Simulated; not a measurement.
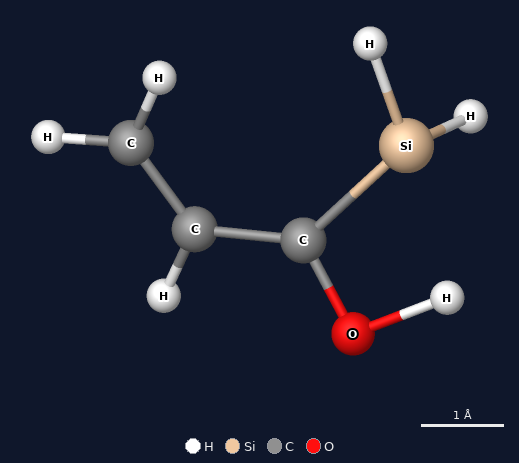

Starting structure of C₃H₆OSi. A ball-and-stick model, seen at a tilt.

The reaction that was planned forms H1–O6 and breaks H1–Si2 (atoms numbered from 1 in input order).

All numbers below come from RKS PBE0-D4/def2-SVP.

Input file:
```yaml
crystal:
  periodic: [false, false, false]
  atoms:
    - {symbol: H, position_ang: [1.019400, -0.589400, 2.212000]}
    - {symbol: Si, position_ang: [1.528200, 0.614400, 0.761200]}
    - {symbol: C, position_ang: [-0.064600, -0.344200, 0.632800]}
    - {symbol: C, position_ang: [-1.069400, -0.493200, -0.356700]}
    - {symbol: C, position_ang: [-1.210200, 0.350300, -1.389400]}
    - {symbol: O, position_ang: [-0.134100, -1.025400, 1.731900]}
    - {symbol: H, position_ang: [1.737000, 1.790900, -0.084900]}
    - {symbol: H, position_ang: [2.499900, -0.405300, 0.350100]}
    - {symbol: H, position_ang: [-1.749400, -1.328600, -0.234200]}
    - {symbol: H, position_ang: [-1.990500, 0.225300, -2.118800]}
    - {symbol: H, position_ang: [-0.566200, 1.205200, -1.503900]}
basis:
  gaussian: {orbitals: def2-SVP}
hamiltonian: {xc: pbe0, dispersion: d4}
relax: {f_tol: 0.04, max_steps: 150, escape_saddle: false, constraints: [{distance: [0, 5]}, {distance: [0, 1]}]}
```

Run as
```bash
dft run in.yaml --threads 4 --pin off --events-out ev --progress --plain --max-ram 9574MiB
```

> Predict the outcome.

H8 moves most after the best rigid fit: 0.88 Å. Largest moves by element: H 0.88 Å, Si 0.24 Å, C 0.21 Å, O 0.10 Å. Among the contacts that change: Si2–C3 1.863 → 1.968 Å, Si2–H7 1.464 → 1.511 Å, Si2–H8 1.467 → 1.511 Å, C3–O6 1.295 → 1.255 Å. Among the angles between lasting bonds that change: C3–Si2–H7 119.7° → 106.9°, C3–Si2–H8 100.9° → 106.7°, H7–Si2–H8 107.6° → 103.0°. Among other motions, groups turn about Si2–C3 by about 40°. The energy falls by 39.2 kJ/mol in 9 geometry steps. Largest force component left free by the constraints: 1.8 eV/Å at the start, 0.032 eV/Å at the end.

The structure at the end:

```xyz
11

H     0.9739   -0.6412    2.2368
Si    1.6967    0.4459    0.7847
C    -0.0807   -0.3931    0.6943
C    -1.1658   -0.4461   -0.2717
C    -1.0684    0.2033   -1.4415
O    -0.2151   -1.0037    1.7829
H     1.4998    1.9215    0.5251
H     2.4564   -0.0162   -0.4376
H    -2.0564   -1.0292   -0.0066
H    -1.8727    0.1807   -2.1817
H    -0.1676    0.7780   -1.6847
```

The end point in the same view:

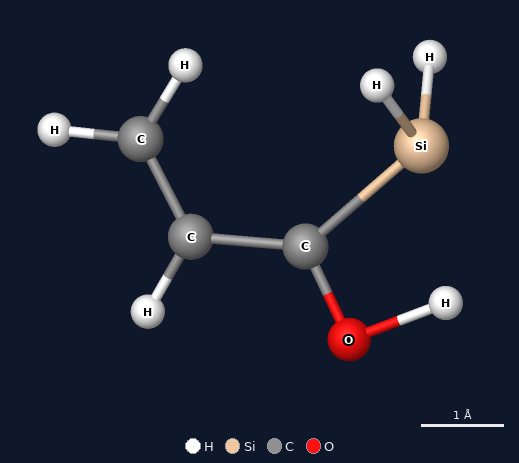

Run time: the PBE0-D4/def2-SVP run behind this (11 atoms in its input) took 21 s on 4 threads of Intel Xeon Platinum 8488C. The host was shared, and the program was a development build.
